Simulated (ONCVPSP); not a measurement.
**Pseudopotential generation for gallium: ONCV, PBEsol**

Do these settings give a usable potential? It is generated, then checked for transferability, scattering, ghosts and hardness.

Program: ONCVPSP 4.0.1.1 (patched build). Reference atom: PBEsol, scalar-relativistic, spherical and spin-unpolarised. All values are calculated.

### Step 1. Settings

Typed settings, in words:

- element: gallium (Ga, Z = 31)
- type: optimised norm-conserving Vanderbilt (ONCV)
- frozen core: [Ne]
- valence charge: 21
- reference configuration: 3s2 3p6 3d10 4s2 4p1
- partial waves: 3s+4s: rc 1.25 bohr, ncon 3, nbas 7, qcut 8.3 1/bohr, 2 projectors; 3p+4p: rc 1.40 bohr, ncon 4, nbas 8, qcut 8.8 1/bohr, 2 projectors; 3d: rc 0.80 bohr, ncon 4, nbas 9, qcut 15.4 1/bohr, local
- local potential: the d channel
- core correction: not asked for

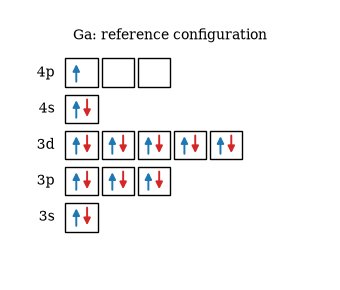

The outer shells as boxes. The arrows follow Hund's rule for the drawing; the calculation itself is spin-unpolarised.

### Step 2. The generation run

Ga.dat reads:

```
# ATOM AND REFERENCE CONFIGURATION
# atsym  z   nc   nv     iexc    psfile
  Ga 31.00    3    5  -116133      upf
#
#   n    l    f
    1    0    2.00
    2    0    2.00
    2    1    6.00
    3    0    2.00
    3    1    6.00
    3    2   10.00
    4    0    2.00
    4    1    1.00
#
# PSEUDOPOTENTIAL AND OPTIMIZATION
# lmax
    2
#
#   l,   rc,      ep,       ncon, nbas, qcut
    0    1.25    0.00    3    7    8.30
    1    1.40    0.00    4    8    8.80
    2    0.80    0.00    4    9   15.40
#
# LOCAL POTENTIAL
# lloc, lpopt,  rc(5),   dvloc0
    2    5    0.80    0.00
#
# VANDERBILT-KLEINMAN-BYLANDER PROJECTORs
# l, nproj, debl
    0    2    2.80
    1    2    0.80
    2    0    3.90
#
# MODEL CORE CHARGE
# icmod, fcfact, rcfact
    0    0.00    0.00
#
# LOG DERIVATIVE ANALYSIS
# epsh1, epsh2, depsh
   -7.00    5.00    0.04
#
# OUTPUT GRID
# rlmax, drl
    6.00    0.01
#
# TEST CONFIGURATIONS
# ncnf
    4
# nvcnf
#   n    l    f
    5
    3    0    2.00
    3    1    6.00
    3    2   10.00
    4    0    2.00
    4    1    0.00
#
    5
    3    0    2.00
    3    1    6.00
    3    2   10.00
    4    0    1.00
    4    1    0.00
#
    5
    3    0    2.00
    3    1    6.00
    3    2   10.00
    4    0    0.00
    4    1    0.00
#
    5
    3    0    2.00
    3    1    6.00
    3    2    9.00
    4    0    2.00
    4    1    2.00
#
```

The run is started by

```bash
oncvpsp.x < Ga.dat > Ga.out
```

The output, Ga.out (without the consistency checks and plot data):

```text
ONCVPSP  (Optimized Norm-Conservinng Vanderbilt PSeudopotential)
scalar-relativistic version 4.0.1.1, modified

#   n    l    f        energy (Ha)
    1    0    2.00    -3.7561965E+02
    2    0    2.00    -4.6348649E+01
    2    1    6.00    -4.0359209E+01
    3    0    2.00    -5.4307204E+00
    3    1    6.00    -3.6264969E+00
    3    2   10.00    -7.0419174E-01
    4    0    2.00    -3.2937413E-01
    4    1    1.00    -9.4479440E-02

Reference configufation results
  iterations    32
  all-electron total energy (Ha)   -1.94245904D+03

Begin loop to  construct optimized pseudo wave functions
and semi-local pseudopoentials for all angular momenta

Calculating optimized projector #   1

 for l=   0

    Fraction of norm inside rc  0.978012
    Optimizing pswf for qcut=   8.31 a_B^-1,  ecut=  34.52 Ha
    Residual kinetic energy error=  1.71D-06 Ha

    Energy error per electron        Cutoff
         Ha          eV             Ha
         0.01000     0.27211       16.24
         0.00100     0.02721       20.90
         0.00010     0.00272       24.76
         0.00001     0.00027       27.98

Calculating optimized projector #   2

 for l=   0

    Fraction of norm inside rc  0.074864
    Optimizing pswf for qcut=   8.31 a_B^-1,  ecut=  34.52 Ha
    Residual kinetic energy error=  1.60D-05 Ha

    Energy error per electron        Cutoff
         Ha          eV             Ha
         0.01000     0.27211       11.76
         0.00100     0.02721       15.97
         0.00010     0.00272       20.58
         0.00001     0.00027       45.77

Calculating optimized projector #   1

 for l=   1

    Fraction of norm inside rc  0.981138
    Optimizing pswf for qcut=   8.79 a_B^-1,  ecut=  38.65 Ha
    Residual kinetic energy error=  1.31D-04 Ha

    Energy error per electron        Cutoff
         Ha          eV             Ha
         0.01000     0.27211       29.01
         0.00100     0.02721       34.08
         0.00010     0.00272       40.38
         0.00001     0.00027      104.95

Calculating optimized projector #   2

 for l=   1

    Fraction of norm inside rc  0.039119
    Optimizing pswf for qcut=   8.79 a_B^-1,  ecut=  38.65 Ha
    Residual kinetic energy error=  3.74D-05 Ha

    Energy error per electron        Cutoff
         Ha          eV             Ha
         0.01000     0.27211       21.90
         0.00100     0.02721       29.93
         0.00010     0.00272       36.23
         0.00001     0.00027       55.22

Calculating optimized projector #   1

 for l=   2

    Fraction of norm inside rc  0.592577
    Optimizing pswf for qcut=  15.39 a_B^-1,  ecut= 118.38 Ha
    Residual kinetic energy error=  9.47D-04 Ha

    Energy error per electron        Cutoff
         Ha          eV             Ha
         0.01000     0.27211       99.73
         0.00100     0.02721      118.09
         0.00010     0.00272      436.59
         0.00001     0.00027      521.62

Construct Vanderbilt / Kleinmman-Bylander projectors

B matrix Hermiticity error, ll=   0
   1   2    7.5527E-04

  Orthonormal projector coefficients  2.9037E+01  5.7472E+00

B matrix Hermiticity error, ll=   1
   1   2    3.0921E-04

  Orthonormal projector coefficients  2.2196E+01 -2.9088E+00

Pseudoatom total energy -255.590496

Diagnostic tests using Vanderbilt-Kleinman-Bylander pseudopotentials
  1 or more projectors used as specified by nproj input data

   l    rcore       rmatch      e in        delta e   norm test  slope test

   0   1.2502821   1.2882434  -5.4307204   0.0000165   1.0002765   1.0002420
   0   1.2502821   1.2882434  -0.3293741   0.0000147   1.0000669   1.0000148

   1   1.4007791   1.4433098  -3.6264969  -0.0000016   1.0002681   1.0002509
   1   1.4007791   1.4433098  -0.0944794   0.0000039   1.0000382   1.0000321

   2   0.8030775   0.8274607  -0.7041917  -0.0000008   1.0000037   1.0000135

 Testing for bound ghosts
   n   l    E NL Schr. Eq   E Basis Diag.   E Cutoff

   1   0       -5.430704       -5.429346    122.09
   2   0       -0.329359       -0.236286    122.09

   2   1       -3.626499       -3.625249    155.51
   3   1       -0.094475        0.039241    155.51

 Testing for highly-localized positive-energy ghosts
       l    <radius>/rc     E Basis Diag.   E Cutoff

       0        0.775304        9.223836    122.09  WARNING - GHOST(+)

Test configuration 0

   n   l     f        eae           eps        diff
   1   0  2.0000 -375.61965393
   2   0  2.0000  -46.34864928
   2   1  6.0000  -40.35920948
   3   0  2.0000   -5.43072042   -5.43070391    1.65D-05
   3   1  6.0000   -3.62649692   -3.62649851   -1.59D-06
   3   2 10.0000   -0.70419174   -0.70419257   -8.28D-07
   4   0  2.0000   -0.32937413   -0.32935941    1.47D-05
   4   1  1.0000   -0.09447944   -0.09447550    3.94D-06

    Total energies and differences
      AE_ref= -1.94245904D+03  AE_tst= -1.94245904D+03  dif=  0.00D+00
      PS_ref= -2.55590496D+02  PS_tst= -2.55590496D+02  dif= -6.82D-13
      PSP excitation error=  6.82D-13

Test configuration 1

   n   l     f        eae           eps        diff
   1   0  2.0000 -375.92733777
   2   0  2.0000  -46.65355864
   2   1  6.0000  -40.66447422
   3   0  2.0000   -5.73608184   -5.73571175    3.70D-04
   3   1  6.0000   -3.93199529   -3.93200905   -1.38D-05
   3   2 10.0000   -1.00907077   -1.00902694    4.38D-05
   4   0  2.0000   -0.60131681   -0.60129130    2.55D-05

    Total energies and differences
      AE_ref= -1.94245904D+03  AE_tst= -1.94225032D+03  dif=  2.09D-01
      PS_ref= -2.55590496D+02  PS_tst= -2.55381747D+02  dif=  2.09D-01
      PSP excitation error= -2.18D-05

Test configuration 2

   n   l     f        eae           eps        diff
   1   0  2.0000 -376.37605627
   2   0  2.0000  -47.09223196
   2   1  6.0000  -41.10399110
   3   0  2.0000   -6.17882276   -6.17815637    6.66D-04
   3   1  6.0000   -4.37474556   -4.37506876   -3.23D-04
   3   2 10.0000   -1.44746884   -1.44770150   -2.33D-04
   4   0  1.0000   -0.95668758   -0.95660543    8.21D-05

    Total energies and differences
      AE_ref= -1.94245904D+03  AE_tst= -1.94147356D+03  dif=  9.85D-01
      PS_ref= -2.55590496D+02  PS_tst= -2.54604961D+02  dif=  9.86D-01
      PSP excitation error= -5.31D-05

Test configuration 3

psatom: WARNING lschvkbb convergence error n,l,iter=   3   1   4
ea(ii),et,emin,emax -1.028591E-01 -1.131450E-01 -1.131450E-01 -1.131450E-01
run_config: WARNING for fully non-local PS atom, stg. 1
 WARNING no output for configuration 4

Test configuration 4

   n   l     f        eae           eps        diff
   1   0  2.0000 -376.00189448
   2   0  2.0000  -46.76644999
   2   1  6.0000  -40.77367014
   3   0  2.0000   -5.79189883   -5.80092490   -9.03D-03
   3   1  6.0000   -3.97985684   -3.97659511    3.26D-03
   3   2  9.0000   -1.03138358   -1.03192685   -5.43D-04
   4   0  2.0000   -0.41755712   -0.41784926   -2.92D-04
   4   1  2.0000   -0.14290793   -0.14286232    4.56D-05

    Total energies and differences
      AE_ref= -1.94245904D+03  AE_tst= -1.94171226D+03  dif=  7.47D-01
      PS_ref= -2.55590496D+02  PS_tst= -2.54843252D+02  dif=  7.47D-01
      PSP excitation error= -4.56D-04
```

It took 4.5 s on 1 thread of Neoverse-N1, shared host.

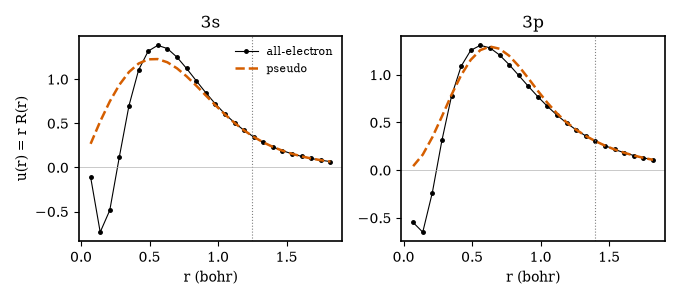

All-electron and pseudo partial waves (3s, 3p), with the matching radii dotted. The curves join 26 sampled radii, too few to resolve the innermost nodes.

### Step 3. The configuration tests of the same run

1 test gave no usable energy difference (3s2 3p6 3d10 4s0 4p0).

Excitation and ionisation energies from 3s2 3p6 3d10 4s2 4p1, with the error of the potential.

| valence configuration | charge | ΔE all-electron (eV) | error AE − PS (meV) |
| --- | --- | --- | --- |
| 3s2 3p6 3d10 4s2 4p0 | +1 | 5.680 | -0.6 |
| 3s2 3p6 3d10 4s1 4p0 | +2 | 26.816 | -1.4 |
| 3s2 3p6 3d9 4s2 4p2 | 0 | 20.321 | -12 |

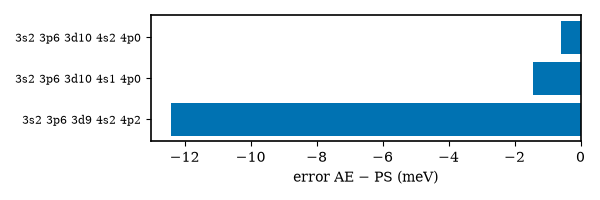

Error of the potential in each test configuration.

### Step 4. Scattering by logarithmic derivatives

Taken from the files of the generation run. The phase is arctan(r·R′/R) of the radial function R, unwrapped, with energies in Ha. A pole is an energy at which the radial function vanishes at the test radius. The pseudo phase is shifted by a multiple of π to meet the all-electron one at the reference energy. Levels narrower than the energy grid can be missing from the poles. The last column is the largest difference on the grid between −0.5 and +0.5 Ha.

| channel | radius (bohr) | reference (Ha) | poles AE | poles PS | window around the reference with phases within 0.05 rad (Ha) | largest difference near zero (rad) |
| --- | --- | --- | --- | --- | --- | --- |
| s | 1.27 | -0.33 | -5.08 | -5.08 | the whole range | 0.000 |
| p | 1.42 | -0.09 | -3.41 | -3.41 | the whole range | 0.000 |
| d | 0.81 | -0.70 | 3.15 | 3.56 | the whole range | 0.004 |

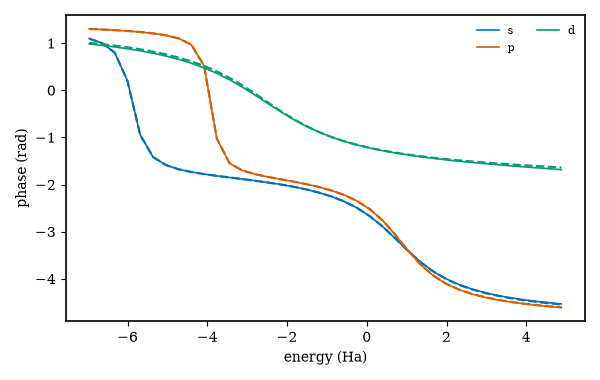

All-electron (solid) and pseudo (dashed) phases against energy.

### Step 5. Plane-wave cutoff and ghosts

From the same output: the cutoffs (Ha) at which the residual kinetic energy of the hardest occupied pseudo-wave falls to 1 and 0.1 mHa per electron are 118 Ha and 437 Ha.

The program's own ghost test: no bound ghost flagged; GHOST(+) flagged for s at 251.0 eV.

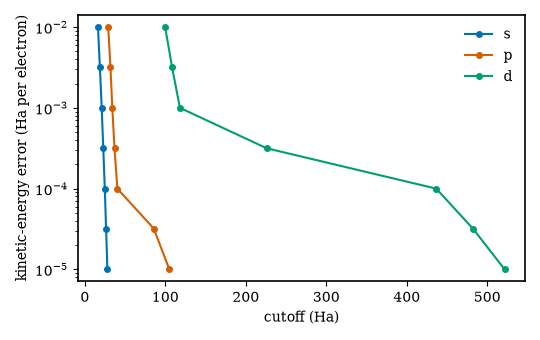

Convergence profile of the first projector's wave in each channel.

### Step 6. Summary of results

| quantity | value |
| --- | --- |
| cutoffs for 1 and 0.1 mHa per electron, occupied waves | 118 Ha and 437 Ha |
| bound ghosts | none found |
| GHOST(+) flags | s at 251 eV |
| largest test error (AE − PS) | -12 meV, for 3s2 3p6 3d9 4s2 4p2 (1 test unsolved) |
| largest phase difference near zero energy, channels read | 0.004 rad |

What this shows: The worst unpolarised test, 3s2 3p6 3d9 4s2 4p2, is off by 12 meV on 20.3 eV; by total energies transferability rates as good where solved. Of the tests 1 gave no usable energy difference, which is a warning in itself. It counts as very hard, with 118 Ha needed at the looser tolerance. The tighter tolerance needs 437 Ha, and converged work needs a cutoff nearer that. At the looser tolerance the 3d wave is the slowest; 3p needs 34 Ha. The program's ghost test flags no bound state. Near zero energy the phases of the channels with partial waves agree within 0.004 rad. The program also flags highly localised states, GHOST(+) (s). All of this concerns the isolated atom, not yet a solid.
